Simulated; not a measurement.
## Geometry relaxation, with input and output: BSiSbH3OF (part 2 of 2)

Continued. System: BSiSbH3OF. Method: RKS B3LYP-D4/def2-SVP. It belongs to a series of runs on one base structure; here: end point B relaxed.

Geometry of the input (Å):
```
F  -2.3824  -0.2187  1.0360
Sb -1.5247  1.1521  -0.1586
B  0.4201  0.7731  0.8113
Si 0.7395  -0.5343  -0.5892
O  -0.8334  -0.3121  -1.3969
H  1.0644  1.1775  1.7556
H  1.8152  -0.2050  -1.4685
H  -0.9402  -1.1086  -1.9750
```

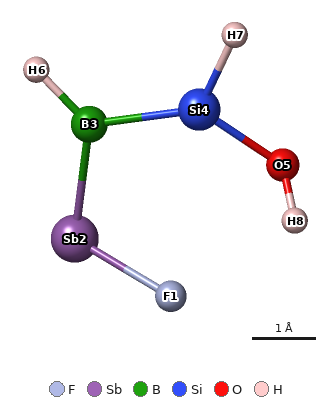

Figure 1. The geometry at step 19 of the log (ball-and-stick view, seen at a tilt; atoms are numbered from 1 in the order of the input).

## Trajectory as extended XYZ, continued
```
8
Properties=species:S:1:pos:R:3:forces:R:3 step=8 energy=-19899.94266
F    -2.4775   -0.5580    0.3598   -0.0507   0.0905   0.0110
Sb   -1.5386    1.2044    0.1526    0.0599  -0.1553   0.1176
B     0.4883    0.7791    0.8750   -0.0498   0.1515   0.1538
Si    0.8629   -0.1737   -0.6586    0.1278  -0.1511  -0.4599
O    -0.7258   -0.2009   -1.4974    0.0043  -0.2862   0.0036
H     1.1148    1.2692    1.7698    0.0034   0.0230  -0.0080
H     1.8961   -0.5958   -1.6776   -0.2291   0.0845   0.2668
H    -1.2618   -1.0003   -1.3089    0.1342   0.2431  -0.0848
8
Properties=species:S:1:pos:R:3:forces:R:3 step=9 energy=-19899.95246
F    -2.4948   -0.5720    0.3340    0.0374   0.0026   0.0084
Sb   -1.5382    1.1846    0.1960   -0.0687   0.1219   0.0655
B     0.4980    0.7874    0.8850   -0.0017  -0.1086  -0.1712
Si    0.8506   -0.1624   -0.6731    0.0969   0.0447   0.1201
O    -0.7150   -0.1970   -1.5129   -0.0831  -0.1495   0.0586
H     1.1337    1.2985    1.7616   -0.0018  -0.0012  -0.0010
H     1.8740   -0.6241   -1.6542    0.0132   0.0305   0.0225
H    -1.2499   -0.9911   -1.3217    0.0079   0.0596  -0.1028
8
Properties=species:S:1:pos:R:3:forces:R:3 step=10 energy=-19899.95242 accepted=F
F    -2.4930   -0.5706    0.3193    0.0337   0.0274   0.0260
Sb   -1.5455    1.1948    0.2261    0.0506  -0.0256  -0.0407
B     0.5024    0.7914    0.8782   -0.0566  -0.0309  -0.0061
Si    0.8558   -0.1683   -0.6670   -0.3043  -0.0407  -0.1183
O    -0.7098   -0.2183   -1.5229    0.2137   0.1764   0.1790
H     1.1360    1.3028    1.7565    0.0096   0.0120  -0.0185
H     1.8787   -0.6173   -1.6481    0.0842   0.0104  -0.0012
H    -1.2660   -0.9906   -1.3273   -0.0309  -0.1289  -0.0202
8
Properties=species:S:1:pos:R:3:forces:R:3 step=11 energy=-19899.95656
F    -2.4892   -0.5685    0.3362    0.0096   0.0184   0.0188
Sb   -1.5430    1.1937    0.2080    0.0025   0.0132   0.0256
B     0.4967    0.7856    0.8793   -0.0128  -0.0171  -0.0269
Si    0.8504   -0.1687   -0.6700   -0.0334   0.0124   0.0156
O    -0.7148   -0.2034   -1.5119    0.0216  -0.0331   0.0239
H     1.1325    1.2983    1.7553    0.0040   0.0007  -0.0115
H     1.8801   -0.6183   -1.6481    0.0221   0.0129   0.0097
H    -1.2543   -0.9947   -1.3341   -0.0136  -0.0074  -0.0552
8
Properties=species:S:1:pos:R:3:forces:R:3 step=12 energy=-19899.95891
F    -2.4836   -0.5647    0.3500    0.0059   0.0332   0.0041
Sb   -1.5453    1.1994    0.2221    0.0082  -0.0330   0.0148
B     0.4948    0.7845    0.8790   -0.0221   0.0177   0.0231
Si    0.8429   -0.1800   -0.6635   -0.0880   0.0144  -0.0248
O    -0.7138   -0.2073   -1.5175    0.0561   0.0026   0.0372
H     1.1366    1.3046    1.7465    0.0077  -0.0038  -0.0145
H     1.8841   -0.6121   -1.6348    0.0361  -0.0119  -0.0150
H    -1.2571   -1.0004   -1.3672   -0.0040  -0.0193  -0.0249
8
Properties=species:S:1:pos:R:3:forces:R:3 step=13 energy=-19899.96071
F    -2.4814   -0.5587    0.3608    0.0036   0.0257   0.0000
Sb   -1.5502    1.2062    0.2467   -0.0118  -0.0314   0.0130
B     0.4916    0.7850    0.8807   -0.0199   0.0204   0.0481
Si    0.8311   -0.1814   -0.6618   -0.0820  -0.0082  -0.0381
O    -0.7137   -0.2112   -1.5229    0.0589  -0.0133   0.0242
H     1.1456    1.3111    1.7357    0.0067   0.0031  -0.0189
H     1.8866   -0.6133   -1.6180    0.0285  -0.0162  -0.0255
H    -1.2512   -1.0138   -1.4065    0.0160   0.0199  -0.0028
8
Properties=species:S:1:pos:R:3:forces:R:3 step=14 energy=-19899.96439
F    -2.4755   -0.5548    0.3753    0.0157  -0.0045  -0.0338
Sb   -1.5649    1.2155    0.3070   -0.0050   0.0450   0.0697
B     0.4834    0.7810    0.8881   -0.0119   0.0650   0.0741
Si    0.8070   -0.1915   -0.6557   -0.0374  -0.0107  -0.0275
O    -0.7047   -0.2141   -1.5371   -0.0625  -0.1488  -0.0287
H     1.1651    1.3374    1.7038   -0.0149  -0.0250  -0.0289
H     1.8889   -0.6243   -1.5830    0.0222  -0.0238  -0.0291
H    -1.2408   -1.0253   -1.4837    0.0938   0.1029   0.0041
8
Properties=species:S:1:pos:R:3:forces:R:3 step=15 energy=-19899.99067
F    -2.4525   -0.5435    0.3841    0.0537   0.0360  -0.0646
Sb   -1.5883    1.2458    0.4258   -0.1093   0.1426   0.2745
B     0.4717    0.7856    0.8976   -0.0173   0.1177   0.1446
Si    0.7594   -0.1991   -0.6510   -0.0612  -0.0710  -0.0600
O    -0.6960   -0.2342   -1.5675   -0.1857  -0.5863  -0.1838
H     1.1990    1.3729    1.6588   -0.0747  -0.0671  -0.1232
H     1.8857   -0.6419   -1.5188    0.0377  -0.0388  -0.0571
H    -1.2205   -1.0615   -1.6143    0.3568   0.4670   0.0696
8
Properties=species:S:1:pos:R:3:forces:R:3 step=16 energy=-19900.11016
F    -2.4189   -0.5229    0.3759    0.1439   0.2571  -0.1103
Sb   -1.6266    1.2926    0.6079   -0.0746  -0.0318   0.4763
B     0.4515    0.7893    0.9023   -0.0924   0.2906   0.1983
Si    0.7060   -0.2146   -0.6533   -0.1468  -0.0382  -0.0300
O    -0.6659   -0.2760   -1.6279   -0.2459  -0.8344  -0.3546
H     1.2269    1.4140    1.5983   -0.1636  -0.1812  -0.2474
H     1.8806   -0.6635   -1.4463    0.1083  -0.0615  -0.0746
H    -1.1950   -1.0950   -1.7422    0.4711   0.5994   0.1423
8
Properties=species:S:1:pos:R:3:forces:R:3 step=17 energy=-19900.27250
F    -2.3760   -0.4729    0.3516    0.0244   0.1947  -0.1323
Sb   -1.6607    1.3281    0.7998    0.1159  -0.1227   0.4120
B     0.4185    0.7982    0.8971   -0.0601   0.4049   0.2045
Si    0.6619   -0.2244   -0.6640   -0.1083   0.0582   0.0847
O    -0.6280   -0.3326   -1.7005   -0.1707  -0.6681  -0.3958
H     1.2357    1.4324    1.5446   -0.2009  -0.2604  -0.3010
H     1.8808   -0.6742   -1.3912    0.1053  -0.0332  -0.0269
H    -1.1737   -1.1306   -1.8228    0.2944   0.4266   0.1548
8
Properties=species:S:1:pos:R:3:forces:R:3 step=18 energy=-19900.42768
F    -2.3643   -0.4161    0.2812    0.1231   0.4988   0.0150
Sb   -1.6641    1.3314    0.9948   -0.3754  -0.4323   0.1245
B     0.3810    0.8351    0.8723    0.3348   0.1946   0.1879
Si    0.6352   -0.2173   -0.6774   -0.3130   0.0156  -0.2011
O    -0.5797   -0.4122   -1.7881    0.5693  -0.1079  -0.0756
H     1.2418    1.4265    1.4997   -0.1724  -0.1923  -0.2766
H     1.8936   -0.6664   -1.3428    0.0678   0.0397   0.0297
H    -1.1851   -1.1570   -1.8250   -0.2343  -0.0161   0.1962
8
Properties=species:S:1:pos:R:3:forces:R:3 step=19 energy=-19900.56138
F    -2.3543   -0.3438    0.1855    0.1417   0.6996   0.2813
Sb   -1.6914    1.3074    1.1865   -0.1025  -0.8901  -0.3981
B     0.3527    0.8702    0.8407    0.0686   0.1777   0.2676
Si    0.6235   -0.2211   -0.6916   -0.5348   0.1268  -0.5407
O    -0.5142   -0.4987   -1.8769    0.3743  -0.7342   0.2919
H     1.2495    1.4189    1.4489   -0.1082  -0.1424  -0.2025
H     1.9166   -0.6486   -1.3040    0.0507   0.0725   0.0681
H    -1.2240   -1.1603   -1.7744    0.1103   0.6900   0.2325
8
Properties=species:S:1:pos:R:3:forces:R:3 step=20 energy=-19900.68091
F    -2.3493   -0.3341    0.1021    0.0759   0.4892   0.2080
Sb   -1.7042    1.2583    1.1917    0.0336  -0.6944  -0.3405
B     0.3512    0.8758    0.8289   -0.1279  -0.0433   0.0693
Si    0.6465   -0.2130   -0.7095   -0.5698   0.2630  -0.3839
O    -0.4919   -0.5252   -1.8801    0.2127  -0.9492   0.3859
H     1.2372    1.4102    1.4416    0.0670   0.0009  -0.0390
H     1.9185   -0.6546   -1.3320    0.2335   0.0896   0.0331
H    -1.2494   -1.0934   -1.6281    0.0750   0.8443   0.0670
8
Properties=species:S:1:pos:R:3:forces:R:3 step=21 energy=-19900.86843
F    -2.3604   -0.3057    0.0355    0.0344   0.0804  -0.1461
Sb   -1.7193    1.1812    1.2451    0.2781  -0.3072  -0.1417
B     0.3389    0.8820    0.8038   -0.3729  -0.1267  -0.0208
Si    0.6496   -0.2055   -0.7410   -0.0382   0.2018  -0.2846
O    -0.4274   -0.6430   -1.9163   -1.7516  -1.3069   1.4109
H     1.2401    1.4084    1.3973    0.0723   0.0301  -0.0027
H     1.9593   -0.6335   -1.3034    0.1069   0.1280   0.0029
H    -1.3224   -0.9599   -1.5062    1.6709   1.3006  -0.8179
8
Properties=species:S:1:pos:R:3:forces:R:3 step=22 energy=-19901.09043
F    -2.3501   -0.2779   -0.0448    0.0280   0.2253  -0.0692
Sb   -1.7235    1.1208    1.3077    0.3076  -0.4639  -0.3812
B     0.3227    0.8751    0.7867   -0.2854   0.1180   0.0892
Si    0.6527   -0.1903   -0.7679    0.0772  -0.2624  -0.3019
O    -0.4064   -0.8286   -1.8612   -1.6751   0.1359   1.3196
H     1.2370    1.4155    1.3614   -0.0559  -0.0296  -0.0680
H     1.9915   -0.5999   -1.2915   -0.0700   0.1290  -0.0165
H    -1.3655   -0.7907   -1.4758    1.6735   0.1476  -0.5720
8
Properties=species:S:1:pos:R:3:forces:R:3 step=23 energy=-19901.19668
F    -2.4846   -0.1832   -0.1585    0.2010  -0.0731  -0.2069
Sb   -1.7029    1.0134    1.2759   -0.0303   0.0274   0.0789
B     0.3239    0.8293    0.7435    0.2580  -0.0948  -0.2599
Si    0.7400   -0.2322   -0.8031   -0.8715   0.3882   0.4645
O    -0.4593   -0.8663   -1.7296    0.0465  -0.0258   0.3179
H     1.2122    1.4030    1.3222   -0.0779  -0.0136   0.1126
H     2.0901   -0.5206   -1.3232    0.0442  -0.2327  -0.3781
H    -1.3610   -0.7194   -1.3125    0.4299   0.0246  -0.1289
8
Properties=species:S:1:pos:R:3:forces:R:3 step=24 energy=-19901.25770
F    -2.3954   -0.1818   -0.2335   -0.1305   0.0542  -0.0191
Sb   -1.6959    1.0026    1.2586   -0.0810   0.0381   0.1190
B     0.3426    0.8649    0.7683    0.1306  -0.0061  -0.0954
Si    0.7026   -0.1891   -0.7838   -0.2202  -0.2696  -0.1944
O    -0.4594   -0.9298   -1.6804    0.4271   0.3197   0.2089
H     1.2113    1.4133    1.4005   -0.0774  -0.0166  -0.0250
H     2.0105   -0.5406   -1.4043   -0.0407   0.0026  -0.0290
H    -1.3578   -0.7155   -1.3107   -0.0079  -0.1222   0.0350
8
Properties=species:S:1:pos:R:3:forces:R:3 step=25 energy=-19901.26701
F    -2.4164   -0.1597   -0.2332   -0.0319   0.0295   0.0035
Sb   -1.7008    1.0020    1.2731    0.0160  -0.0310  -0.0333
B     0.3381    0.8594    0.7593    0.0627   0.0031  -0.0129
Si    0.7190   -0.2010   -0.7821   -0.2380  -0.1142  -0.1802
O    -0.4474   -0.9205   -1.6826    0.1994   0.1885   0.2375
H     1.1932    1.4149    1.3997   -0.0208  -0.0091   0.0079
H     2.0168   -0.5447   -1.4250   -0.0066   0.0013   0.0101
H    -1.3440   -0.7264   -1.2946    0.0192  -0.0682  -0.0325
8
Properties=species:S:1:pos:R:3:forces:R:3 step=26 energy=-19901.26844
F    -2.4273   -0.1431   -0.2483    0.0107  -0.0039  -0.0146
Sb   -1.6887    0.9979    1.2623    0.0117   0.0083   0.0103
B     0.3542    0.8556    0.7541   -0.0759   0.0031   0.0113
Si    0.7139   -0.2019   -0.7930    0.2372   0.1514   0.1705
O    -0.4471   -0.9265   -1.6665   -0.0550  -0.0734  -0.0979
H     1.1833    1.4170    1.4241    0.0102  -0.0421  -0.0534
H     2.0133   -0.5326   -1.4375   -0.0118  -0.0245  -0.0318
H    -1.3432   -0.7424   -1.2805   -0.1270  -0.0187   0.0057
8
Properties=species:S:1:pos:R:3:forces:R:3 step=27 energy=-19901.27061
F    -2.4300   -0.1426   -0.2484    0.0180   0.0059  -0.0028
Sb   -1.6951    0.9987    1.2643    0.0025  -0.0022   0.0008
B     0.3465    0.8591    0.7558   -0.0055  -0.0011  -0.0006
Si    0.7190   -0.1940   -0.7897    0.0157  -0.0044   0.0135
O    -0.4443   -0.9256   -1.6660    0.0037   0.0201   0.0305
H     1.1907    1.4079    1.4152   -0.0048  -0.0021  -0.0077
H     2.0144   -0.5344   -1.4378   -0.0004   0.0023  -0.0091
H    -1.3428   -0.7453   -1.2787   -0.0291  -0.0185  -0.0246
8
Properties=species:S:1:pos:R:3:forces:R:3 step=28 energy=-19901.27066
F    -2.4258   -0.1372   -0.2522   -0.0139  -0.0003   0.0074
Sb   -1.6939    0.9972    1.2668    0.0032  -0.0032  -0.0111
B     0.3476    0.8589    0.7588    0.0069   0.0043  -0.0008
Si    0.7203   -0.1944   -0.7866   -0.0453   0.0106   0.0200
O    -0.4437   -0.9259   -1.6607    0.0006  -0.0215  -0.0279
H     1.1909    1.4109    1.4162    0.0002  -0.0053   0.0009
H     2.0120   -0.5326   -1.4410    0.0177  -0.0031  -0.0090
H    -1.3490   -0.7530   -1.2866    0.0306   0.0185   0.0205
8
Properties=species:S:1:pos:R:3:forces:R:3 step=29 energy=-19901.27087
F    -2.4276   -0.1380   -0.2515    0.0008   0.0004   0.0010
Sb   -1.6947    1.0010    1.2634   -0.0006   0.0006  -0.0004
B     0.3473    0.8577    0.7591   -0.0051  -0.0054  -0.0065
Si    0.7191   -0.1948   -0.7868   -0.0015   0.0011   0.0021
O    -0.4436   -0.9284   -1.6617   -0.0024   0.0017   0.0030
H     1.1915    1.4070    1.4169    0.0038   0.0019   0.0028
H     2.0125   -0.5287   -1.4425    0.0003   0.0001  -0.0009
H    -1.3459   -0.7520   -1.2820    0.0048  -0.0005  -0.0011
```

## Results in brief

- outcome: converged
- total energy: −19901.2711 eV
- mean-field energy: −19900.8686 eV
- largest force (length of the vector) at the end: 0.010 eV/Å
- wall time: 36 s (CPU time 68 s)
- peak memory: 0.25 GiB

Hardware used: 2 threads of AMD EPYC 9R45 (Zen 5). The host was shared with other jobs. The program was a development build.
